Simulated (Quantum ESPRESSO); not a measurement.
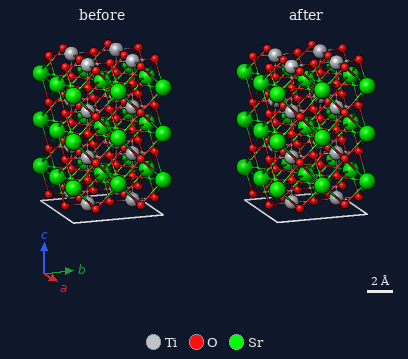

The structure of a slab of composition Sr3Ti4O11 before (left) and after (right) a relaxation, at one scale.

A ball-and-stick model of the 2 × 2 repeat of the cell, outlined in the plane, without the vacuum, seen slightly off an axis.

The run lets the atoms move in a fixed cell.

Method: Kohn-Sham DFT of a periodic cell, PBEsol, GBRV 1.5 PBEsol in Quantum ESPRESSO.

Input file:
```
&CONTROL
  calculation = 'relax'
  prefix = 'pwscf'
  outdir = './tmp'
  pseudo_dir = './pseudo'
  tprnfor = .true.
  disk_io = 'low'
  nstep = 40
  forc_conv_thr = 0.0004
  etot_conv_thr = 1d-05
/
&SYSTEM
  ibrav = 0
  nat = 18
  ntyp = 3
  ecutwfc = 45
  ecutrho = 360
  nbnd = 91
  occupations = 'smearing'
  smearing = 'fd'
  degauss = 0.00367493
/
&ELECTRONS
  conv_thr = 3.6d-09
  electron_maxstep = 120
  mixing_beta = 0.5
/
&IONS
  ion_dynamics = 'bfgs'
/
ATOMIC_SPECIES
Ti    47.8670 ti_pbesol_v1.4.uspp.F.UPF
O     15.9990 o_pbesol_v1.2.uspp.F.UPF
Sr    87.6200 sr_pbesol_v1.uspp.F.UPF
CELL_PARAMETERS angstrom
   3.9050000000    0.0000000000    0.0000000000
   0.0000000000    3.9050000000    0.0000000000
   0.0000000000    0.0000000000   23.7150000000
ATOMIC_POSITIONS crystal
Ti     0.5000000000    0.5000000000    0.2530044276
O      0.5000000000    0.0000000000    0.2530044276
O      0.0000000000    0.5000000000    0.2530044276
Sr     0.0000000000    0.0000000000    0.3353362851
O      0.5000000000    0.5000000000    0.3353362851
Ti     0.5000000000    0.5000000000    0.4176681425
O      0.5000000000    0.0000000000    0.4176681425
O      0.0000000000    0.5000000000    0.4176681425
Sr     0.0000000000    0.0000000000    0.5000000000
O      0.5000000000    0.5000000000    0.5000000000
Ti     0.5000000000    0.5000000000    0.5823318575
O      0.5000000000    0.0000000000    0.5823318575
O      0.0000000000    0.5000000000    0.5823318575
Sr     0.0000000000    0.0000000000    0.6646637149
O      0.5000000000    0.5000000000    0.6646637149
Ti     0.5000000000    0.5000000000    0.7469955724
O      0.5000000000    0.0000000000    0.7469955724
O      0.0000000000    0.5000000000    0.7469955724
K_POINTS automatic
6 6 1 0 0 0
```

Command:
```bash
OMP_NUM_THREADS=1 mpirun -n 8 pw.x -nk 2 -in pw.in > pw.out
```

### Summarise the run.

Over 16 geometry steps the energy falls by 0.376 eV per cell of the calculation. Largest force component: 2.1 eV/Å at the start, 0.004 eV/Å at the end. The largest moves, 0.14 Å, are those of Ti atoms. By element the largest moves are Ti 0.14 Å, Sr 0.12 Å, O 0.06 Å. The lattice vectors keep their values. Some distances before and after: Sr–Ti 3.382 → 3.240 Å, O–Ti 1.952 → 1.827 Å, O–Sr 2.761 → 2.641 Å, O–Sr 2.761 → 2.858 Å. Among the angles between lasting bonds that change: Sr–O–Sr 180.0° → 174.5°, Sr–O–Sr 90.0° → 95.3°, Ti–O–Ti 180.0° → 175.1°.

The PBEsol relaxation behind this (18 atoms in its input) took 10 min on 8 MPI ranks of Arm Neoverse V2. The host was shared with other jobs. The version of Quantum ESPRESSO was 7.5.
